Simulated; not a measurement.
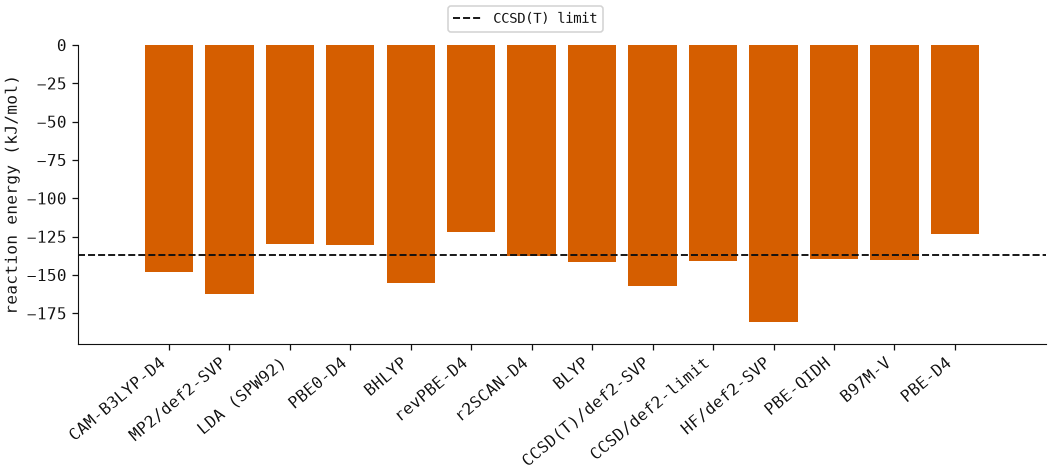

Electronic reaction energy of CH₆BFSSi (C[SiH](F)BS) + AlH₂OCl ([OH][AlH][Cl]) → AlBH₃SOCl (SB[O][AlH][Cl]) + CH₅FSi (C[SiH2]F) (SMILES in brackets) at several levels (functionals in def2-TZVPP unless a basis is named), isolated molecules at PBE0-D4 triple-zeta geometries, minima by their frequencies, no zero-point or thermal terms. The line is frozen-core CCSD(T) at the basis limit (MP2 extrapolated from triple and quadruple zeta, plus CCSD(T) less MP2 in a smaller set). PBE-QIDH holds a correlation term that converges slowly with the basis, so part of the distance to the limit is basis error. No dispersion term is added to BHLYP, BLYP and PBE-QIDH. The distance of MP2/def2-SVP, CCSD(T)/def2-SVP and HF/def2-SVP to the limit includes basis error.

**What range do the values span, the line included?**

From −180.7 kJ/mol (HF/def2-SVP) to −122.2 kJ/mol (revPBE-D4).

**What do zero-point energy and temperature add?**

Zero-point change −2.8 kJ/mol; at 298.15 K and 1 bar the CCSD(T) limit plus thermal terms gives an enthalpy of reaction of −140.2 and a free energy of −141.4 kJ/mol (harmonic PBE0-D4 modes, ideal gas).

Note: one conformer of each flexible molecule.
